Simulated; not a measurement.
# Molecular dynamics, with input and output: GeNH₄ClF₂ (part 1 of 4)

The run: molecular dynamics of GeNH₄ClF₂. Method and program: RHF/def2-SVP.

It belongs to a series of runs on one base structure; here: dynamics from the highest image of the converged band.

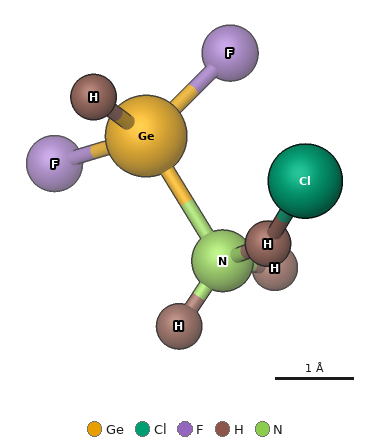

**Figure 1.** The starting structure (ball-and-stick view, seen at a tilt). Sticks mark near contacts.

### Input file
```yaml
crystal:
  periodic: [false, false, false]
  atoms:
    - { symbol: Ge, position_ang: [-0.418932, 0.125483, -0.258523] }
    - { symbol: Cl, position_ang: [-0.186893, 0.818666, 2.913819] }
    - { symbol: F, position_ang: [0.609253, -1.21668, -0.136342] }
    - { symbol: H, position_ang: [0.221314, 1.472837, -0.161716] }
    - { symbol: F, position_ang: [-1.169278, -0.04491, -1.78593] }
    - { symbol: "N", position_ang: [-1.806671, -0.284459, 0.939963] }
    - { symbol: H, position_ang: [-1.95078, -1.280876, 1.0285] }
    - { symbol: H, position_ang: [-2.692467, 0.153641, 0.733651] }
    - { symbol: H, position_ang: [-1.299744, 0.150199, 1.95508] }
basis:
  gaussian: { orbitals: def2-SVP }
hamiltonian:
  xc: hf
md:
  timestep: 0.5
  n_steps: 200
  ensemble: nve
  temperature: 300.0
  initial_velocities: maxwell_boltzmann
  seed: 9034
```

Launched with:
```bash
dft run input.yaml --threads 2 --pin off --max-ram 3072MiB --backend cpu --events-out ev --progress --plain --runs-dir out
```

### The program's output
```
Engine: dft, x86_64-unknown-linux-gnu
Functional definition: HF
  exchange = exact_x
  correlation = 0
1161 factors; integrals over basis functions are off by at most 5.4e-4 eV
mean field evaluation 1: about -75915.8899 eV, gradient 4.1e1 eV
mean field evaluation 2: about -75915.9442 eV, gradient 4.2e1 eV
mean field evaluation 4: about -75919.4271 eV, gradient 3.1e0 eV
mean field evaluation 8: about -75919.4621 eV, gradient 2.1e-1 eV
mean field -75919.46221468 eV, -2789.9887763296 hartree, gradient 1.7e-5 eV, S^2 0.000000; 0 other end points of the search recorded, 0 dependent functions left out
the calculation of the forces begins
reference -75919.46221468 eV, -2789.9887763296 hartree; 39, 39 occupied and 73, 73 virtual orbitals, 1161 factors
md step     0: t =     0.00 fs  T =   300.0 K  F+E_penalty+E_count = -75919.46221468 eV  E_kin = 0.271446 eV  conserved = -75919.19076868 eV  (38 SCF iters)
these checks for a lower state are left out or cut short: starts, cluster_reference, orbital_swaps, neighbouring_geometries, increment
1161 factors; integrals over basis functions are off by at most 5.3e-4 eV
mean field evaluation 16: about -75919.4584 eV, gradient 7.2e-1 eV
mean field -75919.45955231 eV, -2789.9886784894 hartree, gradient 3.1e-5 eV, S^2 0.000000; 0 other end points of the search recorded, 0 dependent functions left out
the calculation of the forces begins
reference -75919.45955231 eV, -2789.9886784894 hartree; 39, 39 occupied and 73, 73 virtual orbitals, 1161 factors
md step     1: t =     0.50 fs  T =   297.1 K  F+E_penalty+E_count = -75919.45955231 eV  E_kin = 0.268817 eV  conserved = -75919.19073501 eV  (28 SCF iters)
[... from here on the SCF iterations and repeated set-up lines of each step are left out, up to the last step ...]
md step     2: t =     1.00 fs  T =   288.9 K  F+E_penalty+E_count = -75919.45206041 eV  E_kin = 0.261409 eV  conserved = -75919.19065104 eV  (28 SCF iters)
md step     3: t =     1.50 fs  T =   276.8 K  F+E_penalty+E_count = -75919.44103455 eV  E_kin = 0.250488 eV  conserved = -75919.19054612 eV  (28 SCF iters)
md step     4: t =     2.00 fs  T =   262.6 K  F+E_penalty+E_count = -75919.42809928 eV  E_kin = 0.237644 eV  conserved = -75919.19045571 eV  (28 SCF iters)
md step     5: t =     2.50 fs  T =   247.8 K  F+E_penalty+E_count = -75919.41466183 eV  E_kin = 0.224258 eV  conserved = -75919.19040389 eV  (27 SCF iters)
md step     6: t =     3.00 fs  T =   233.4 K  F+E_penalty+E_count = -75919.40154608 eV  E_kin = 0.211155 eV  conserved = -75919.19039074 eV  (28 SCF iters)
md step     7: t =     3.50 fs  T =   219.5 K  F+E_penalty+E_count = -75919.38898424 eV  E_kin = 0.198588 eV  conserved = -75919.19039634 eV  (28 SCF iters)
md step     8: t =     4.00 fs  T =   206.1 K  F+E_penalty+E_count = -75919.37691245 eV  E_kin = 0.186516 eV  conserved = -75919.19039627 eV  (27 SCF iters)
md step     9: t =     4.50 fs  T =   193.4 K  F+E_penalty+E_count = -75919.36534290 eV  E_kin = 0.174967 eV  conserved = -75919.19037623 eV  (27 SCF iters)
md step    10: t =     5.00 fs  T =   181.5 K  F+E_penalty+E_count = -75919.35458412 eV  E_kin = 0.164245 eV  conserved = -75919.19033952 eV  (28 SCF iters)
md step    11: t =     5.50 fs  T =   171.2 K  F+E_penalty+E_count = -75919.34520719 eV  E_kin = 0.154907 eV  conserved = -75919.19030059 eV  (28 SCF iters)
md step    12: t =     6.00 fs  T =   163.1 K  F+E_penalty+E_count = -75919.33782007 eV  E_kin = 0.147542 eV  conserved = -75919.19027766 eV  (28 SCF iters)
md step    13: t =     6.50 fs  T =   157.5 K  F+E_penalty+E_count = -75919.33277933 eV  E_kin = 0.142495 eV  conserved = -75919.19028469 eV  (27 SCF iters)
md step    14: t =     7.00 fs  T =   154.3 K  F+E_penalty+E_count = -75919.32997201 eV  E_kin = 0.139647 eV  conserved = -75919.19032531 eV  (28 SCF iters)
md step    15: t =     7.50 fs  T =   152.9 K  F+E_penalty+E_count = -75919.32875674 eV  E_kin = 0.138365 eV  conserved = -75919.19039136 eV  (27 SCF iters)
md step    16: t =     8.00 fs  T =   152.1 K  F+E_penalty+E_count = -75919.32809100 eV  E_kin = 0.137626 eV  conserved = -75919.19046502 eV  (28 SCF iters)
md step    17: t =     8.50 fs  T =   150.6 K  F+E_penalty+E_count = -75919.32681279 eV  E_kin = 0.136289 eV  conserved = -75919.19052408 eV  (28 SCF iters)
md step    18: t =     9.00 fs  T =   147.5 K  F+E_penalty+E_count = -75919.32398853 eV  E_kin = 0.133438 eV  conserved = -75919.19055053 eV  (26 SCF iters)
md step    19: t =     9.50 fs  T =   142.2 K  F+E_penalty+E_count = -75919.31919367 eV  E_kin = 0.128655 eV  conserved = -75919.19053864 eV  (26 SCF iters)
md step    20: t =    10.00 fs  T =   134.9 K  F+E_penalty+E_count = -75919.31259704 eV  E_kin = 0.122098 eV  conserved = -75919.19049921 eV  (27 SCF iters)
md step    21: t =    10.50 fs  T =   126.4 K  F+E_penalty+E_count = -75919.30479319 eV  E_kin = 0.114338 eV  conserved = -75919.19045503 eV  (26 SCF iters)
md step    22: t =    11.00 fs  T =   117.2 K  F+E_penalty+E_count = -75919.29646128 eV  E_kin = 0.106035 eV  conserved = -75919.19042674 eV  (27 SCF iters)
md step    23: t =    11.50 fs  T =   107.9 K  F+E_penalty+E_count = -75919.28805007 eV  E_kin = 0.097629 eV  conserved = -75919.19042097 eV  (27 SCF iters)
md step    24: t =    12.00 fs  T =    98.6 K  F+E_penalty+E_count = -75919.27967667 eV  E_kin = 0.089250 eV  conserved = -75919.19042633 eV  (27 SCF iters)
md step    25: t =    12.50 fs  T =    89.4 K  F+E_penalty+E_count = -75919.27129246 eV  E_kin = 0.080870 eV  conserved = -75919.19042260 eV  (27 SCF iters)
md step    26: t =    13.00 fs  T =    80.2 K  F+E_penalty+E_count = -75919.26298766 eV  E_kin = 0.072594 eV  conserved = -75919.19039376 eV  (28 SCF iters)
md step    27: t =    13.50 fs  T =    71.7 K  F+E_penalty+E_count = -75919.25523305 eV  E_kin = 0.064895 eV  conserved = -75919.19033786 eV  (37 SCF iters)
md step    28: t =    14.00 fs  T =    64.8 K  F+E_penalty+E_count = -75919.24891309 eV  E_kin = 0.058646 eV  conserved = -75919.19026722 eV  (28 SCF iters)
md step    29: t =    14.50 fs  T =    60.7 K  F+E_penalty+E_count = -75919.24513839 eV  E_kin = 0.054936 eV  conserved = -75919.19020228 eV  (28 SCF iters)
md step    30: t =    15.00 fs  T =    60.5 K  F+E_penalty+E_count = -75919.24492789 eV  E_kin = 0.054764 eV  conserved = -75919.19016348 eV  (28 SCF iters)
md step    31: t =    15.50 fs  T =    64.9 K  F+E_penalty+E_count = -75919.24888862 eV  E_kin = 0.058724 eV  conserved = -75919.19016435 eV  (27 SCF iters)
md step    32: t =    16.00 fs  T =    73.8 K  F+E_penalty+E_count = -75919.25700247 eV  E_kin = 0.066795 eV  conserved = -75919.19020752 eV  (28 SCF iters)
md step    33: t =    16.50 fs  T =    86.5 K  F+E_penalty+E_count = -75919.26858678 eV  E_kin = 0.078303 eV  conserved = -75919.19028397 eV  (28 SCF iters)
md step    34: t =    17.00 fs  T =   101.8 K  F+E_penalty+E_count = -75919.28244289 eV  E_kin = 0.092069 eV  conserved = -75919.19037402 eV  (28 SCF iters)
md step    35: t =    17.50 fs  T =   117.9 K  F+E_penalty+E_count = -75919.29715884 eV  E_kin = 0.106704 eV  conserved = -75919.19045508 eV  (28 SCF iters)
md step    36: t =    18.00 fs  T =   133.7 K  F+E_penalty+E_count = -75919.31146470 eV  E_kin = 0.120956 eV  conserved = -75919.19050913 eV  (27 SCF iters)
md step    37: t =    18.50 fs  T =   148.1 K  F+E_penalty+E_count = -75919.32450931 eV  E_kin = 0.133978 eV  conserved = -75919.19053111 eV  (27 SCF iters)
md step    38: t =    19.00 fs  T =   160.7 K  F+E_penalty+E_count = -75919.33593341 eV  E_kin = 0.145402 eV  conserved = -75919.19053157 eV  (27 SCF iters)
md step    39: t =    19.50 fs  T =   171.5 K  F+E_penalty+E_count = -75919.34570594 eV  E_kin = 0.155176 eV  conserved = -75919.19052999 eV  (27 SCF iters)
md step    40: t =    20.00 fs  T =   180.5 K  F+E_penalty+E_count = -75919.35383077 eV  E_kin = 0.163290 eV  conserved = -75919.19054070 eV  (27 SCF iters)
md step    41: t =    20.50 fs  T =   187.4 K  F+E_penalty+E_count = -75919.36013028 eV  E_kin = 0.169568 eV  conserved = -75919.19056277 eV  (26 SCF iters)
md step    42: t =    21.00 fs  T =   192.0 K  F+E_penalty+E_count = -75919.36426585 eV  E_kin = 0.173687 eV  conserved = -75919.19057908 eV  (26 SCF iters)
md step    43: t =    21.50 fs  T =   193.9 K  F+E_penalty+E_count = -75919.36599502 eV  E_kin = 0.175426 eV  conserved = -75919.19056865 eV  (27 SCF iters)
md step    44: t =    22.00 fs  T =   193.4 K  F+E_penalty+E_count = -75919.36549075 eV  E_kin = 0.174971 eV  conserved = -75919.19052015 eV  (28 SCF iters)
md step    45: t =    22.50 fs  T =   191.3 K  F+E_penalty+E_count = -75919.36351550 eV  E_kin = 0.173077 eV  conserved = -75919.19043889 eV  (28 SCF iters)
md step    46: t =    23.00 fs  T =   189.0 K  F+E_penalty+E_count = -75919.36134110 eV  E_kin = 0.170997 eV  conserved = -75919.19034443 eV  (26 SCF iters)
md step    47: t =    23.50 fs  T =   188.1 K  F+E_penalty+E_count = -75919.36045023 eV  E_kin = 0.170189 eV  conserved = -75919.19026096 eV  (27 SCF iters)
md step    48: t =    24.00 fs  T =   190.0 K  F+E_penalty+E_count = -75919.36215439 eV  E_kin = 0.171945 eV  conserved = -75919.19020934 eV  (26 SCF iters)
md step    49: t =    24.50 fs  T =   195.7 K  F+E_penalty+E_count = -75919.36727017 eV  E_kin = 0.177071 eV  conserved = -75919.19019926 eV  (27 SCF iters)
md step    50: t =    25.00 fs  T =   205.3 K  F+E_penalty+E_count = -75919.37596480 eV  E_kin = 0.185738 eV  conserved = -75919.19022710 eV  (27 SCF iters)
md step    51: t =    25.50 fs  T =   218.3 K  F+E_penalty+E_count = -75919.38781280 eV  E_kin = 0.197535 eV  conserved = -75919.19027742 eV  (27 SCF iters)
md step    52: t =    26.00 fs  T =   234.0 K  F+E_penalty+E_count = -75919.40204061 eV  E_kin = 0.211712 eV  conserved = -75919.19032877 eV  (27 SCF iters)
md step    53: t =    26.50 fs  T =   251.4 K  F+E_penalty+E_count = -75919.41786643 eV  E_kin = 0.227504 eV  conserved = -75919.19036228 eV  (27 SCF iters)
md step    54: t =    27.00 fs  T =   270.1 K  F+E_penalty+E_count = -75919.43478979 eV  E_kin = 0.244417 eV  conserved = -75919.19037281 eV  (38 SCF iters)
md step    55: t =    27.50 fs  T =   289.9 K  F+E_penalty+E_count = -75919.45267043 eV  E_kin = 0.262296 eV  conserved = -75919.19037481 eV  (35 SCF iters)
md step    56: t =    28.00 fs  T =   310.7 K  F+E_penalty+E_count = -75919.47151415 eV  E_kin = 0.281117 eV  conserved = -75919.19039751 eV  (36 SCF iters)
md step    57: t =    28.50 fs  T =   332.2 K  F+E_penalty+E_count = -75919.49104248 eV  E_kin = 0.300574 eV  conserved = -75919.19046847 eV  (36 SCF iters)
md step    58: t =    29.00 fs  T =   353.3 K  F+E_penalty+E_count = -75919.51028577 eV  E_kin = 0.319689 eV  conserved = -75919.19059666 eV  (35 SCF iters)
md step    59: t =    29.50 fs  T =   372.1 K  F+E_penalty+E_count = -75919.52747108 eV  E_kin = 0.336709 eV  conserved = -75919.19076169 eV  (35 SCF iters)
md step    60: t =    30.00 fs  T =   386.2 K  F+E_penalty+E_count = -75919.54035014 eV  E_kin = 0.349432 eV  conserved = -75919.19091787 eV  (35 SCF iters)
md step    61: t =    30.50 fs  T =   393.3 K  F+E_penalty+E_count = -75919.54689535 eV  E_kin = 0.355885 eV  conserved = -75919.19101003 eV  (34 SCF iters)
md step    62: t =    31.00 fs  T =   392.5 K  F+E_penalty+E_count = -75919.54613317 eV  E_kin = 0.355143 eV  conserved = -75919.19099033 eV  (35 SCF iters)
md step    63: t =    31.50 fs  T =   384.6 K  F+E_penalty+E_count = -75919.53883870 eV  E_kin = 0.348001 eV  conserved = -75919.19083733 eV  (34 SCF iters)
md step    64: t =    32.00 fs  T =   372.7 K  F+E_penalty+E_count = -75919.52780093 eV  E_kin = 0.337227 eV  conserved = -75919.19057401 eV  (34 SCF iters)
md step    65: t =    32.50 fs  T =   361.5 K  F+E_penalty+E_count = -75919.51739338 eV  E_kin = 0.327116 eV  conserved = -75919.19027756 eV  (34 SCF iters)
md step    66: t =    33.00 fs  T =   356.2 K  F+E_penalty+E_count = -75919.51234949 eV  E_kin = 0.322289 eV  conserved = -75919.19006066 eV  (28 SCF iters)
md step    67: t =    33.50 fs  T =   360.3 K  F+E_penalty+E_count = -75919.51605775 eV  E_kin = 0.326039 eV  conserved = -75919.19001874 eV  (27 SCF iters)
md step    68: t =    34.00 fs  T =   374.6 K  F+E_penalty+E_count = -75919.52915388 eV  E_kin = 0.338981 eV  conserved = -75919.19017328 eV  (26 SCF iters)
md step    69: t =    34.50 fs  T =   396.5 K  F+E_penalty+E_count = -75919.54923698 eV  E_kin = 0.358784 eV  conserved = -75919.19045301 eV  (26 SCF iters)
md step    70: t =    35.00 fs  T =   421.3 K  F+E_penalty+E_count = -75919.57195753 eV  E_kin = 0.381223 eV  conserved = -75919.19073486 eV  (34 SCF iters)
md step    71: t =    35.50 fs  T =   444.2 K  F+E_penalty+E_count = -75919.59287909 eV  E_kin = 0.401966 eV  conserved = -75919.19091312 eV  (34 SCF iters)
md step    72: t =    36.00 fs  T =   462.1 K  F+E_penalty+E_count = -75919.60909926 eV  E_kin = 0.418151 eV  conserved = -75919.19094776 eV  (35 SCF iters)
md step    73: t =    36.50 fs  T =   474.2 K  F+E_penalty+E_count = -75919.61989635 eV  E_kin = 0.429028 eV  conserved = -75919.19086811 eV  (34 SCF iters)
md step    74: t =    37.00 fs  T =   481.4 K  F+E_penalty+E_count = -75919.62632985 eV  E_kin = 0.435590 eV  conserved = -75919.19074027 eV  (34 SCF iters)
md step    75: t =    37.50 fs  T =   485.9 K  F+E_penalty+E_count = -75919.63027130 eV  E_kin = 0.439648 eV  conserved = -75919.19062363 eV  (34 SCF iters)
md step    76: t =    38.00 fs  T =   489.6 K  F+E_penalty+E_count = -75919.63350512 eV  E_kin = 0.442961 eV  conserved = -75919.19054454 eV  (35 SCF iters)
md step    77: t =    38.50 fs  T =   493.8 K  F+E_penalty+E_count = -75919.63730629 eV  E_kin = 0.446810 eV  conserved = -75919.19049610 eV  (26 SCF iters)
md step    78: t =    39.00 fs  T =   499.6 K  F+E_penalty+E_count = -75919.64250316 eV  E_kin = 0.452043 eV  conserved = -75919.19045992 eV  (36 SCF iters)
md step    79: t =    39.50 fs  T =   507.6 K  F+E_penalty+E_count = -75919.64972605 eV  E_kin = 0.459298 eV  conserved = -75919.19042828 eV  (26 SCF iters)
md step    80: t =    40.00 fs  T =   518.4 K  F+E_penalty+E_count = -75919.65950882 eV  E_kin = 0.469095 eV  conserved = -75919.19041381 eV  (26 SCF iters)
md step    81: t =    40.50 fs  T =   532.3 K  F+E_penalty+E_count = -75919.67209044 eV  E_kin = 0.481646 eV  conserved = -75919.19044460 eV  (34 SCF iters)
md step    82: t =    41.00 fs  T =   548.7 K  F+E_penalty+E_count = -75919.68699725 eV  E_kin = 0.496450 eV  conserved = -75919.19054773 eV  (34 SCF iters)
md step    83: t =    41.50 fs  T =   565.8 K  F+E_penalty+E_count = -75919.70265405 eV  E_kin = 0.511925 eV  conserved = -75919.19072930 eV  (34 SCF iters)
md step    84: t =    42.00 fs  T =   580.6 K  F+E_penalty+E_count = -75919.71632898 eV  E_kin = 0.525372 eV  conserved = -75919.19095719 eV  (35 SCF iters)
md step    85: t =    42.50 fs  T =   589.6 K  F+E_penalty+E_count = -75919.72466866 eV  E_kin = 0.533515 eV  conserved = -75919.19115404 eV  (35 SCF iters)
md step    86: t =    43.00 fs  T =   589.8 K  F+E_penalty+E_count = -75919.72490516 eV  E_kin = 0.533692 eV  conserved = -75919.19121311 eV  (35 SCF iters)
md step    87: t =    43.50 fs  T =   580.7 K  F+E_penalty+E_count = -75919.71646381 eV  E_kin = 0.525418 eV  conserved = -75919.19104583 eV  (35 SCF iters)
md step    88: t =    44.00 fs  T =   565.4 K  F+E_penalty+E_count = -75919.70222942 eV  E_kin = 0.511577 eV  conserved = -75919.19065211 eV  (35 SCF iters)
md step    89: t =    44.50 fs  T =   550.7 K  F+E_penalty+E_count = -75919.68843785 eV  E_kin = 0.498271 eV  conserved = -75919.19016642 eV  (35 SCF iters)
md step    90: t =    45.00 fs  T =   544.6 K  F+E_penalty+E_count = -75919.68256807 eV  E_kin = 0.492748 eV  conserved = -75919.18982030 eV  (26 SCF iters)
md step    91: t =    45.50 fs  T =   552.7 K  F+E_penalty+E_count = -75919.68987360 eV  E_kin = 0.500067 eV  conserved = -75919.18980684 eV  (26 SCF iters)
md step    92: t =    46.00 fs  T =   575.1 K  F+E_penalty+E_count = -75919.71052272 eV  E_kin = 0.520374 eV  conserved = -75919.19014840 eV  (35 SCF iters)
md step    93: t =    46.50 fs  T =   606.3 K  F+E_penalty+E_count = -75919.73926425 eV  E_kin = 0.548582 eV  conserved = -75919.19068179 eV  (35 SCF iters)
md step    94: t =    47.00 fs  T =   637.3 K  F+E_penalty+E_count = -75919.76784506 eV  E_kin = 0.576674 eV  conserved = -75919.19117092 eV  (35 SCF iters)
md step    95: t =    47.50 fs  T =   659.9 K  F+E_penalty+E_count = -75919.78857125 eV  E_kin = 0.597130 eV  conserved = -75919.19144165 eV  (35 SCF iters)
md step    96: t =    48.00 fs  T =   669.3 K  F+E_penalty+E_count = -75919.79702780 eV  E_kin = 0.605585 eV  conserved = -75919.19144248 eV  (34 SCF iters)
md step    97: t =    48.50 fs  T =   665.1 K  F+E_penalty+E_count = -75919.79298155 eV  E_kin = 0.601757 eV  conserved = -75919.19122495 eV  (34 SCF iters)
md step    98: t =    49.00 fs  T =   650.7 K  F+E_penalty+E_count = -75919.77967879 eV  E_kin = 0.588789 eV  conserved = -75919.19089020 eV  (34 SCF iters)
md step    99: t =    49.50 fs  T =   631.9 K  F+E_penalty+E_count = -75919.76230570 eV  E_kin = 0.571762 eV  conserved = -75919.19054354 eV  (34 SCF iters)
md step   100: t =    50.00 fs  T =   614.5 K  F+E_penalty+E_count = -75919.74632167 eV  E_kin = 0.556052 eV  conserved = -75919.19026936 eV  (26 SCF iters)
md step   101: t =    50.50 fs  T =   603.4 K  F+E_penalty+E_count = -75919.73608267 eV  E_kin = 0.545959 eV  conserved = -75919.19012318 eV  (37 SCF iters)
md step   102: t =    51.00 fs  T =   601.0 K  F+E_penalty+E_count = -75919.73391597 eV  E_kin = 0.543785 eV  conserved = -75919.19013129 eV  (27 SCF iters)
md step   103: t =    51.50 fs  T =   607.2 K  F+E_penalty+E_count = -75919.73968011 eV  E_kin = 0.549388 eV  conserved = -75919.19029164 eV  (26 SCF iters)
md step   104: t =    52.00 fs  T =   619.2 K  F+E_penalty+E_count = -75919.75081508 eV  E_kin = 0.560243 eV  conserved = -75919.19057178 eV  (27 SCF iters)
md step   105: t =    52.50 fs  T =   632.2 K  F+E_penalty+E_count = -75919.76290411 eV  E_kin = 0.571998 eV  conserved = -75919.19090599 eV  (35 SCF iters)
md step   106: t =    53.00 fs  T =   640.5 K  F+E_penalty+E_count = -75919.77076200 eV  E_kin = 0.579563 eV  conserved = -75919.19119873 eV  (34 SCF iters)
md step   107: t =    53.50 fs  T =   639.5 K  F+E_penalty+E_count = -75919.76997845 eV  E_kin = 0.578639 eV  conserved = -75919.19133896 eV  (35 SCF iters)
md step   108: t =    54.00 fs  T =   627.1 K  F+E_penalty+E_count = -75919.75865144 eV  E_kin = 0.567418 eV  conserved = -75919.19123379 eV  (35 SCF iters)
md step   109: t =    54.50 fs  T =   605.5 K  F+E_penalty+E_count = -75919.73874675 eV  E_kin = 0.547881 eV  conserved = -75919.19086590 eV  (35 SCF iters)
md step   110: t =    55.00 fs  T =   581.2 K  F+E_penalty+E_count = -75919.71624167 eV  E_kin = 0.525900 eV  conserved = -75919.19034195 eV  (35 SCF iters)
```

Time and hardware: a run of the calculation behind this (9 atoms in its input) took 5.8 min of wall time on 2 threads of Arm Neoverse V1, with a peak memory of 0.26 GiB. The host was shared with other jobs. The program was a development build.
